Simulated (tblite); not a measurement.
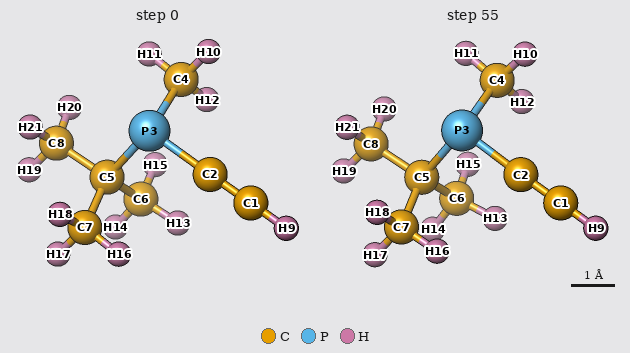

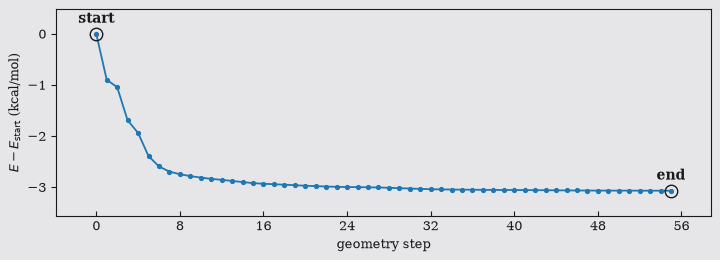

First and last geometry of a relaxation of C₇H₁₃P, with the history of the run. Style: ball-and-stick. Shown at a tilt.

The calculation used GFN2-xTB geometry optimisation, gas phase (tblite 0.8.0). 

### What do the curves and the structures tell?

It converged. The largest move after the best rigid fit is that of H9, 0.15 Å. Largest moves by element: H 0.15 Å, C 0.13 Å, P 0.06 Å. Some distances before and after: C2–P3 1.815 → 1.768 Å, C5–C6 1.544 → 1.526 Å, P3–C4 1.840 → 1.857 Å, C1–H9 1.063 → 1.051 Å. Among the angles between lasting bonds that change: C1–C2–P3 178.4° → 173.4°, C2–P3–C5 102.2° → 98.1°, C2–P3–C4 100.2° → 96.5°. Over 55 geometry steps the energy falls by 3.07 kcal/mol. The run took 0.43 s on 1 thread of Arm Neoverse V1 (shared host).

```tsv
step	E − E(0), kcal/mol
0	0.00
1	-0.90
2	-1.04
3	-1.69
4	-1.94
5	-2.39
6	-2.59
7	-2.70
8	-2.75
9	-2.78
10	-2.81
12	-2.86
15	-2.92
17	-2.94
19	-2.96
22	-2.99
24	-3.00
27	-3.01
29	-3.02
31	-3.03
34	-3.05
36	-3.05
38	-3.05
41	-3.06
43	-3.06
46	-3.06
48	-3.07
50	-3.07
53	-3.07
55	-3.07
```
